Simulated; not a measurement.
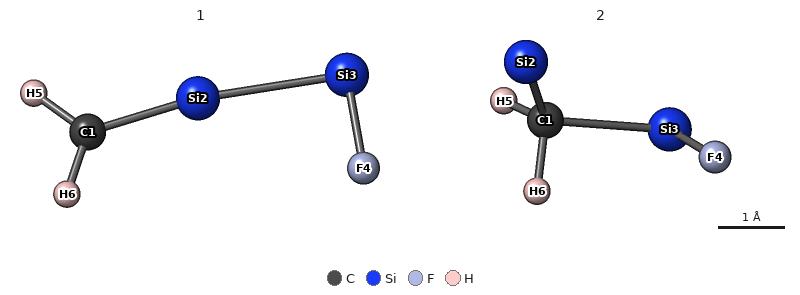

Two geometries of CH2FSi2 (charge +1), drawn at one scale. One is the start of a relaxation, the other its converged end. Style: ball-and-stick. Shown at a tilt.

Method: RKS PBE0-D4/def2-TZVP. (force threshold 0.005 eV/Å; at most 200 steps)

Question: Which one is relaxed?

Answer: Structure 2 is the relaxed one. The largest move after the best rigid fit is that of Si2, 1.99 Å. Largest moves by element: Si 1.99 Å, H 1.17 Å, C 0.90 Å, F 0.77 Å. Among the contacts that change: C1–Si3 4.044 → 2.040 Å, Si2–Si3 2.299 → 3.308 Å, C1–H6 1.084 → 1.108 Å, C1–Si2 1.757 → 1.777 Å. New bonds form: C1–Si3 (4.04 → 2.04 Å). Bonds break: Si2–Si3 (2.30 → 3.31 Å). Bond angles that change, for instance: Si2–C1–H6 123.1° → 108.3°, Si2–C1–H5 123.7° → 115.0°, H5–C1–H6 113.1° → 109.7°. The energy falls by 1.508 eV in 32 accepted moves (36 points after the start). The largest force component goes from 2.9 to 0.0014 eV/Å. The line search rejected the trial steps at points 8, 14, 28, 30 of the run, counted from 0. The run took 99 s on 2 threads of Arm Neoverse V2 (shared host).
